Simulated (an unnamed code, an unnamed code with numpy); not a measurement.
## AlGaAs2 ([001] superlattice of 4 + 4 monolayers, cell built by hand): Seebeck coefficient, 900 K against p-type doping, fitted and tested on a withheld row

The structure was built from a prototype and need not be the compound's stable phase.

System: AlGaAs2 ([001] superlattice of 4 + 4 monolayers, cell built by hand), 4 Ga, 8 As and 4 Al in the cell, space group P-4m2. Cell as run: a = 4.014, b = 4.014, c = 22.647 Å, angles 90.0, 90.0, 90.0°, 16 atoms.

Method: DFT r2SCAN, scalar-relativistic, plane waves, PAW; PAW set soft_1 (unnamed code). Settings shared by all rows: cutoff 500 eV. Semilocal functionals usually give gaps that are too small, and light masses that are too light along with them. Spin–orbit coupling is left out, which can shift and split bands of the heavier elements. The cell was built by hand with ideal stacking and relaxed free-standing, without a substrate.

Boltzmann transport in rigid bands with a constant relaxation time, without phonon drag. Mean of the diagonal.

Results; the value marked ? is withheld:

| p-type doping (cm⁻³) | Seebeck coefficient, 900 K (μV/K) |
| --- | --- |
| 1.000e17 | 859.2 |
| 1.000e18 | 674.8 |
| 3.000e18 | 580.3 |
| 1.000e19 | 476.8 |
| 3.000e19 | 382.8 |
| 1.000e20 | ? |
| 3.000e20 | 192.6 |
| 1.000e21 | 106.6 |

What Seebeck coefficient, 900 K should the row at p-type doping = 1.000e20 cm⁻³ hold? Fit a suitable law to the other rows.

**Law.** For a non-degenerate semiconductor the Seebeck coefficient moves by (k/e) ln 10 = 198 μV/K for each decade of carriers, a straight line in log10 n. Only rows with |S| over 200 μV/K (a picked bound, near the onset of degeneracy) and past any maximum of |S| are used. In symbols, S = c0 + c1 log10 n, with Seebeck coefficient, 900 K in μV/K.

**Fit.** Least squares on 5 rows: the means are 18.3908 for log10 n and 594.78 for the value; the sums about the means are Sxx = 3.64543 and Sxy = -702.401. So c1 = Sxy/Sxx = -192.68 and c0 = 594.78 − c1 × 18.3908 = 4138.31.

| p-type doping (cm⁻³) | log10 n | computed | fit | computed − fit |
| --- | --- | --- | --- | --- |
| 1.000e17 | 17 | 859.2 | 862.75 | -3.55 |
| 1.000e18 | 18 | 674.8 | 670.07 | 4.73 |
| 3.000e18 | 18.477 | 580.3 | 578.16 | 2.14 |
| 1.000e19 | 19 | 476.8 | 477.39 | -0.59 |
| 3.000e19 | 19.477 | 382.8 | 385.48 | -2.68 |

The slope is -193 μV/K a decade, 97 % of the non-degenerate 198.

**Prediction.** At p-type doping = 1.000e20 cm⁻³, log10 n = 20, so the law predicts 284.71 μV/K. The computed value is 281.2 μV/K, 3.51 below the prediction (1.2 % of it). The row lies beyond the fitted rows, so this is an extrapolation. The miss is about equal to the rms residual of the fit, 3.07.

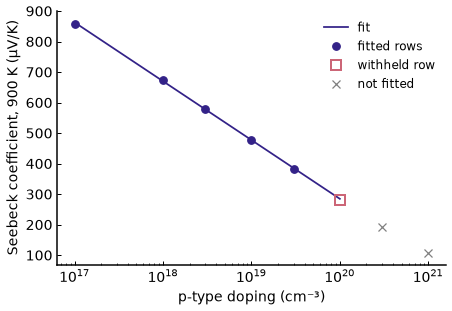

The rows, the fitted law and the withheld row.

Measured cost of this study's runs, whether or not they are used above (unnamed code, r2SCAN, AlGaAs2, 16 atoms, cutoff 500 eV), all on 4 threads of Intel Xeon at 2.50GHz (Skylake/Cascade Lake), shared host:

| run | k-mesh | dense mesh | runs | wall time |
| --- | --- | --- | --- | --- |
| SCF | 4×4×1 | – | 1 | 49 s |
| cell relaxation | 6×6×1 | – | 2 | 2.6 to 4 min each |
| SCF, dense-mesh levels and bands, from a saved state | 6×6×1 | 10×10×2 | 1 | 3.8 min |
| SCF and states at listed k-points, from a saved state | 6×6×1 | – | 1 | 9.9 min |

Each time is that of one step. Some steps read the files of earlier runs, which need not all be listed here.

[Hosts, paths, dates, database ids (printed as entryN), source tags and the programs' standing remarks are cut or masked in the printed files.]
